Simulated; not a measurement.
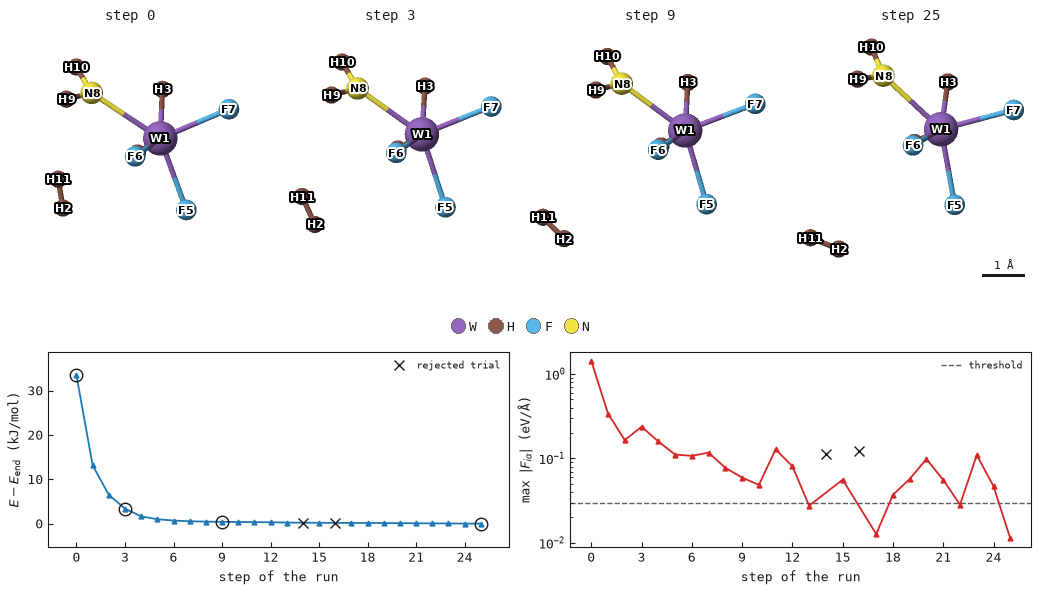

Frames of a relaxation of WNH$_{6}$F$_{3}$, marked on the history of the run. The picture is a ball-and-stick view, seen face on.

The run was meant to prepare an end point of a later path (reaction) calculation, from a guessed geometry; whether the relaxed structure still is that end point isn't judged here.

Computed with RHF/def2-SVP.

Input file:
```yaml
crystal:
  periodic: [false, false, false]
  atoms:
    - { symbol: W, position_ang: [0.160444, -0.342539, -0.320245] }
    - { symbol: H, position_ang: [-0.342031, -0.548675, 2.550751] }
    - { symbol: H, position_ang: [1.587258, 0.413234, -0.714512] }
    - { symbol: H, position_ang: [0.638625, 0.957524, 0.597896] }
    - { symbol: F, position_ang: [-1.4664, 0.541008, -0.023515] }
    - { symbol: F, position_ang: [-0.633122, -2.008609, 0.107487] }
    - { symbol: F, position_ang: [0.024638, -0.258763, -2.158144] }
    - { symbol: "N", position_ang: [1.66196, -1.330707, 0.590778] }
    - { symbol: H, position_ang: [1.47237, -2.1974, 1.061814] }
    - { symbol: H, position_ang: [2.592665, -0.995391, 0.746342] }
    - { symbol: H, position_ang: [0.293195, -0.775581, 2.324349] }
basis:
  gaussian: { orbitals: def2-SVP }
hamiltonian:
  xc: hf
relax:
  f_tol: 0.03
  max_steps: 50
output:
  orbitals: {}
```

Launched with:
```bash
dft run input.yaml --threads 2 --pin off --max-ram 3072MiB --backend cpu --events-out ev --progress --plain --runs-dir out
```

> What happens along the run?

Over 23 accepted moves (25 points after the start) the energy falls by 33.4 kJ/mol. Largest force component: 1.4 eV/Å at the start, 0.011 eV/Å at the end. The line search rejected the trial steps at points 14, 16 of the run, counted from 0. The forces were under the threshold at step 13 (counted from 0), but the run went on from there. The largest move after the best rigid fit is that of H11, 1.59 Å. By element the largest moves are H 1.59 Å, N 0.51 Å, F 0.32 Å, W 0.22 Å. Some distances before and after: W1–H11 2.683 → 4.155 Å, W1–H2 2.922 → 3.851 Å, W1–N8 2.015 → 1.933 Å, H2–H11 0.712 → 0.747 Å. Bond angles that change, for instance: H4–W1–F6 133.1° → 129.4°, F5–W1–F6 90.9° → 87.2°, F6–W1–F7 103.5° → 106.6°. From step 0 to 3: H11 moves most (0.58 Å), energy −30.0 kJ/mol. From step 3 to 9: H11 moves most (0.69 Å), energy −2.99 kJ/mol. From step 9 to 25: H11 moves most (0.46 Å), energy −0.40 kJ/mol.

Limits of the set-up: the start holds two separate molecules, 2.2 Å apart at their closest, whose relative position is a soft coordinate and is computed without a dispersion correction; Hartree-Fock leaves out electron correlation.

Run time: the run behind this (11 atoms in its input) took 87 s on 2 threads of Arm Neoverse N1, with a peak memory of 0.26 GiB. The host was shared, so the time is rough. The program was a development build.
